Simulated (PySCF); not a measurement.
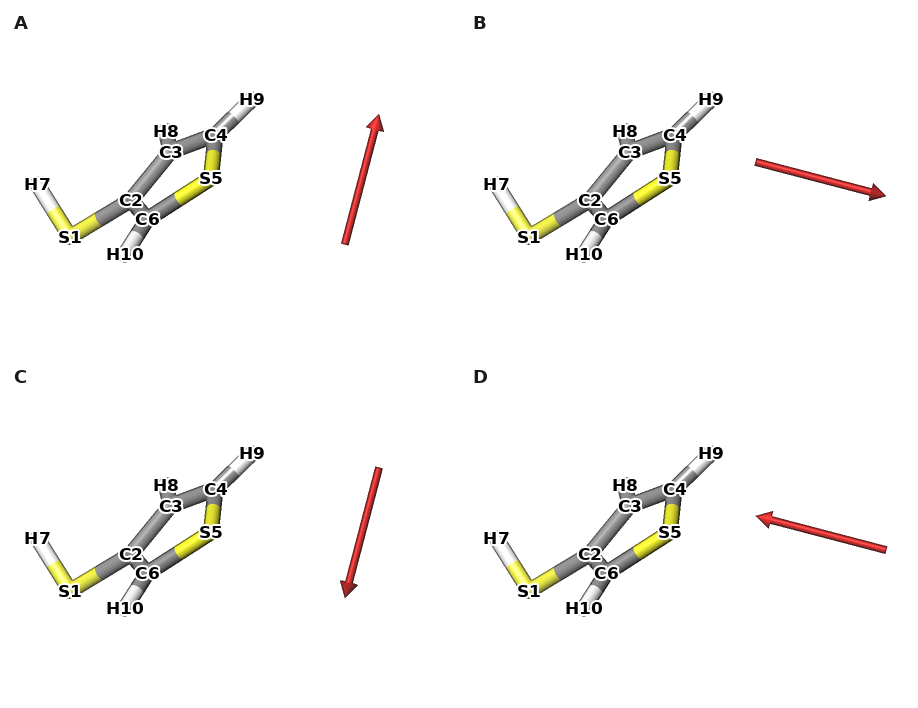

The same molecule four times, each with an arrow. Computed geometry: PBE0-D3(BJ)/def2-TZVP optimisation. No frequency run is at hand to confirm it as a minimum. Level of theory: WP04/pcSseg-2 in chloroform (IEF-PCM) (PySCF 2.14.0).

### Which arrow points along the dipole moment, from the negative to the positive end?

A. The dipole moment is 1.48 D; it points from the side of S1 to the side of H9 (the outermost atoms at the two ends).

Timing: the WP04/pcSseg-2 NMR shielding run behind this (10 atoms in its input) needed 63 s (wall time) on one thread of Arm Neoverse N1, with a peak memory of 1.2 GiB. The host was shared with other jobs.
